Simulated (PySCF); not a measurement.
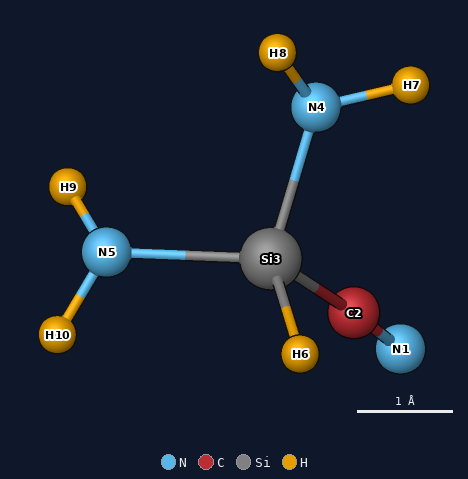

*The structure as given in the input (ball-and-stick view, seen at a tilt; atoms are numbered from 1 in the order of the input).*

Bond lengths as drawn: C–N 1.12 Å, C–Si 1.87 Å, H–N 0.98 to 1.03 Å, H–Si 1.48 Å and N–Si 1.67 to 1.73 Å.

## Geometry relaxation of CH₅N₃Si

System: CH₅N₃Si, SMILES N#C[SiH](N)N.
Method: PBE0-D3(BJ)/def2-SVP geometry optimisation, gas phase (PySCF 2.14.0).

### The input
```
{"job": {"xc": "PBE0", "basis": "def2-SVP", "d3": "d3bj", "grid": 1, "shake": 0.01, "kind": "geom"}, "charge": 0, "multiplicity": 1}
N     -0.518660     2.910060    -0.138130
C     -0.328160     1.826850     0.070150
Si     0.071690     0.035630     0.435210
N     -1.255430    -0.794250    -0.152390
N      1.416830    -0.627450    -0.434910
H      0.447840    -0.021660     1.860550
H     -2.196920    -0.468080     0.099230
H     -1.255670    -1.797510    -0.164690
H      1.320660    -0.775960    -1.394690
H      2.348240    -0.308550    -0.201400
```

The first line tells a small driver script what to run in PySCF; the rest is the geometry in Å.

Command:
```bash
OMP_NUM_THREADS=1 python <driver script> task.json out
```

### The program's output
```
step   0  E = -494.30505474  max force = 0.109759
step   1  E = -494.31368578  max force = 0.013585
step   2  E = -494.31402292  max force = 0.002648
step   3  E = -494.31415784  max force = 0.003007
step   4  E = -494.31426079  max force = 0.004351
step   5  E = -494.31431603  max force = 0.002231
step   6  E = -494.31433058  max force = 0.000395
optimisation converged
```

### Trajectory as extended XYZ (Å, eV, eV/Å), 7 frames, from step=0 to step=6
```
10
Properties=species:S:1:pos:R:3:forces:R:3 step=0 energy=-13450.72566
N    -0.5187    2.9101   -0.1381   -1.0168   5.6440  -1.1028
C    -0.3282    1.8269    0.0702    1.0211  -5.5064   1.1812
Si    0.0717    0.0356    0.4352    1.5604   0.0528  -0.3188
N    -1.2554   -0.7943   -0.1524   -2.0456  -0.0235  -0.0425
N     1.4168   -0.6274   -0.4349   -0.1181   0.6572   2.2446
H     0.4478   -0.0217    1.8605    0.0210   0.1290   0.3022
H    -2.1969   -0.4681    0.0992    0.4822  -0.0710  -0.2722
H    -1.2557   -1.7975   -0.1647    0.1522  -0.5628  -0.0170
H     1.3207   -0.7760   -1.3947   -0.2004  -0.2390  -2.0086
H     2.3482   -0.3085   -0.2014    0.1439  -0.0802   0.0340
10
Properties=species:S:1:pos:R:3:forces:R:3 step=1 energy=-13450.96052
N    -0.4839    2.9328   -0.1570    0.0852  -0.6309   0.1235
C    -0.3042    1.8018    0.0596   -0.1358   0.6986  -0.1873
Si    0.0805    0.0024    0.4259    0.0436   0.0157   0.0932
N    -1.3055   -0.8263   -0.1476    0.1925  -0.1037  -0.0032
N     1.4623   -0.6132   -0.3806   -0.1892  -0.0447  -0.4643
H     0.3784    0.0175    1.8880    0.0515  -0.0621  -0.0410
H    -2.2183   -0.3923   -0.1478   -0.0722   0.0585   0.0019
H    -1.3571   -1.8363   -0.0740   -0.0381   0.0318   0.0029
H     1.3974   -0.7357   -1.3956    0.0882   0.0624   0.4137
H     2.4038   -0.3716   -0.0937   -0.0257  -0.0254   0.0606
10
Properties=species:S:1:pos:R:3:forces:R:3 step=2 energy=-13450.96969
N    -0.4968    2.9325   -0.1617    0.0067  -0.1320   0.0222
C    -0.3102    1.8071    0.0558   -0.0273   0.1215  -0.0360
Si    0.0824    0.0058    0.4261    0.0030   0.0282   0.0463
N    -1.3014   -0.8225   -0.1480    0.0139  -0.0134  -0.0022
N     1.4556   -0.6150   -0.3839   -0.0498   0.0074  -0.1362
H     0.3968    0.0031    1.8831    0.0282  -0.0091  -0.0080
H    -2.2142   -0.3834   -0.1452    0.0048   0.0066  -0.0029
H    -1.3591   -1.8317   -0.0757   -0.0224   0.0054   0.0078
H     1.4044   -0.7271   -1.3925    0.0460   0.0157   0.0558
H     2.3958   -0.3897   -0.0808   -0.0029  -0.0303   0.0533
10
Properties=species:S:1:pos:R:3:forces:R:3 step=3 energy=-13450.97336
N    -0.5145    2.9282   -0.1639   -0.0379   0.1325  -0.0315
C    -0.3171    1.8070    0.0537    0.0410  -0.1546   0.0383
Si    0.0851    0.0068    0.4230    0.0029  -0.0079  -0.0047
N    -1.3032   -0.8161   -0.1476   -0.0338   0.0073   0.0077
N     1.4550   -0.6162   -0.3904   -0.0060   0.0449   0.0431
H     0.4150   -0.0073    1.8759    0.0123   0.0153   0.0045
H    -2.2124   -0.3688   -0.1415    0.0131  -0.0003  -0.0068
H    -1.3717   -1.8242   -0.0725   -0.0068  -0.0054   0.0077
H     1.4246   -0.7145   -1.3977    0.0193   0.0010  -0.0936
H     2.3925   -0.4159   -0.0617   -0.0041  -0.0327   0.0354
10
Properties=species:S:1:pos:R:3:forces:R:3 step=4 energy=-13450.97617
N    -0.5337    2.9226   -0.1654   -0.0505   0.2099  -0.0463
C    -0.3225    1.8045    0.0519    0.0698  -0.2237   0.0592
Si    0.0882    0.0057    0.4168   -0.0046  -0.0368  -0.0331
N    -1.3086   -0.8086   -0.1461   -0.0494   0.0158   0.0203
N     1.4563   -0.6160   -0.3994    0.0156   0.0523   0.1007
H     0.4351   -0.0165    1.8656   -0.0037   0.0232   0.0107
H    -2.2122   -0.3496   -0.1378    0.0169  -0.0047  -0.0092
H    -1.3912   -1.8151   -0.0642    0.0063  -0.0071   0.0039
H     1.4538   -0.6937   -1.4081    0.0023  -0.0006  -0.1180
H     2.3883   -0.4542   -0.0359   -0.0027  -0.0282   0.0119
10
Properties=species:S:1:pos:R:3:forces:R:3 step=5 energy=-13450.97767
N    -0.5444    2.9186   -0.1661   -0.0271   0.1131  -0.0249
C    -0.3229    1.8017    0.0510    0.0473  -0.1147   0.0310
Si    0.0901    0.0031    0.4106   -0.0089  -0.0363  -0.0286
N    -1.3153   -0.8032   -0.1433   -0.0296   0.0109   0.0254
N     1.4582   -0.6144   -0.4077    0.0188   0.0372   0.0602
H     0.4472   -0.0217    1.8572   -0.0106   0.0130   0.0070
H    -2.2136   -0.3341   -0.1361    0.0083  -0.0031  -0.0088
H    -1.4089   -1.8082   -0.0541    0.0101  -0.0032  -0.0019
H     1.4785   -0.6717   -1.4186   -0.0077   0.0005  -0.0553
H     2.3845   -0.4910   -0.0157   -0.0007  -0.0175  -0.0042
10
Properties=species:S:1:pos:R:3:forces:R:3 step=6 energy=-13450.97806
N    -0.5423    2.9181   -0.1664   -0.0026   0.0115  -0.0032
C    -0.3190    1.8007    0.0511    0.0129  -0.0089   0.0025
Si    0.0901    0.0011    0.4086   -0.0070  -0.0183  -0.0117
N    -1.3191   -0.8017   -0.1407   -0.0079   0.0049   0.0203
N     1.4587   -0.6127   -0.4111    0.0110   0.0197   0.0111
H     0.4474   -0.0229    1.8555   -0.0059   0.0014   0.0014
H    -2.2155   -0.3293   -0.1366    0.0017  -0.0009  -0.0067
H    -1.4153   -1.8063   -0.0492    0.0060   0.0005  -0.0048
H     1.4849   -0.6610   -1.4233   -0.0081  -0.0004  -0.0034
H     2.3835   -0.5071   -0.0107   -0.0003  -0.0094  -0.0055
```

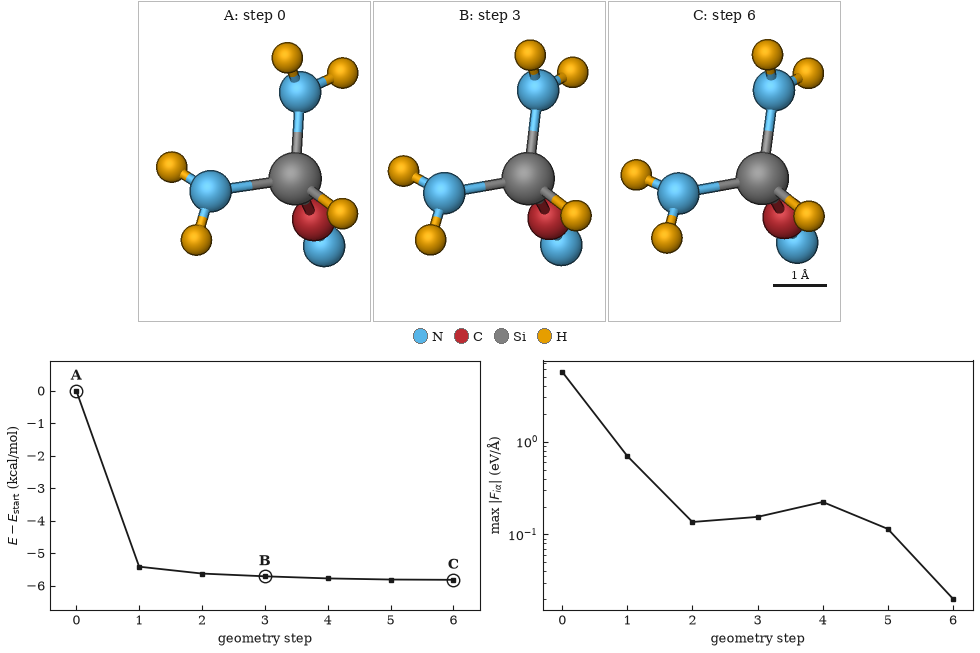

*Frames of the relaxation (ball-and-stick view, seen at a tilt) above the curves, on which the letters mark them (steps are counted from 0).*

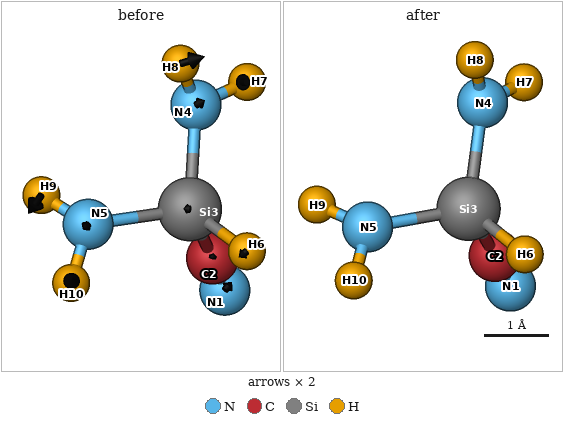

*Before (left) and after (right) the relaxation, at one scale (ball-and-stick view, seen at a tilt). The black arrows give the displacements, magnified 2 times.*

The largest moves after the best rigid fit, 0.21 Å, are those of H8 and H9. By element the largest moves are H 0.21 Å, N 0.09 Å, Si 0.06 Å, C 0.04 Å. Among the contacts that change: N1–C2 1.119 → 1.160 Å, Si3–N4 1.672 → 1.712 Å, N5–H9 0.976 → 1.014 Å, Si3–N5 1.734 → 1.709 Å. Among the angles that change: N4–Si3–N5 104.5° → 109.7°, H7–N4–H8 108.7° → 112.2°, Si3–N5–H9 118.4° → 121.1°. The energy falls by 5.82 kcal/mol in 6 geometry steps. The largest force component goes from 5.6 to 0.02 eV/Å. (Atoms are counted from 1 in the order of the input.)

### Results in brief

| quantity | value |
| --- | --- |
| outcome | converged |
| total energy | −494.314331 hartree |
| dipole moment | 4.05 D |
| point group | C1 |
| hardware | 1 CPU thread, shared host |
| wall time | 23 s |
| peak memory | 0.4 GiB |

Hardware: one thread of Arm Neoverse V1. The machine was shared with other jobs.
